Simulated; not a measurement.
# States layer by layer in K/Ni(111)

The density of states of K/Ni(111), projected onto the atoms of each layer (PBE, 6 × 6 k-points in the plane). Symbols along the top name the layers, the dashed line is the Fermi level. The brightest or darkest 1 % of values share one colour.

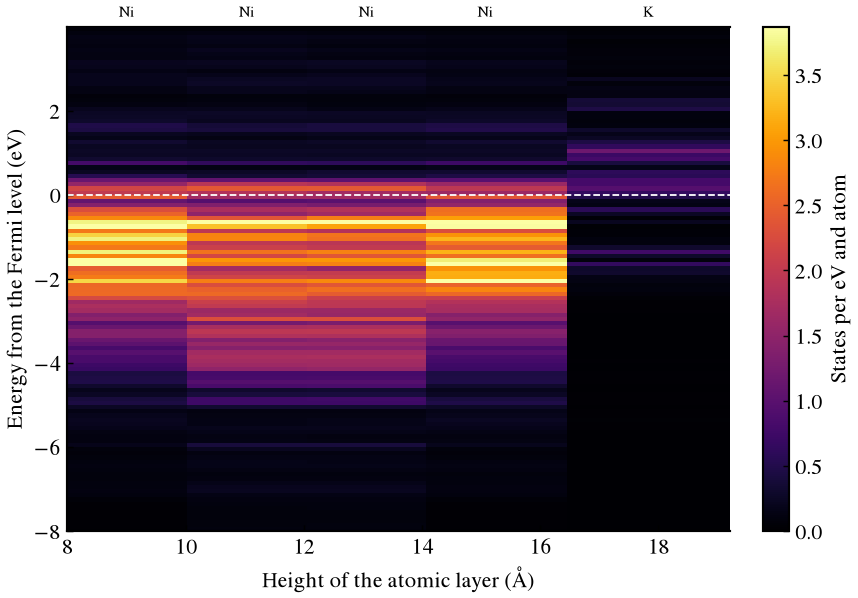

The filled K states in this window gather around −1.6 eV: 56 % of them lie within 0.75 eV of it. Within 1 eV of the Fermi level the Ni layers at 9.0 and 15.1 Å have the most states, 1.79 per eV and atom, and the K layer at 17.8 Å (one atom a cell, where full layers have four) the fewest, 0.43. There is one K atom to 21.5 Å² of surface. K sits on the upper face alone, in fcc hollows; whether it would rather sit elsewhere isn't told here. The lower face is bare.

Unless a measurement is named, the values are calculated.

Run time: 4.7 min on 4 threads of Arm Neoverse V2, shared host (relaxation of atoms and DOS, PBE, spin-polarised, KNi16, 17 atoms, k-mesh 6×6×1, cutoff 420 eV).
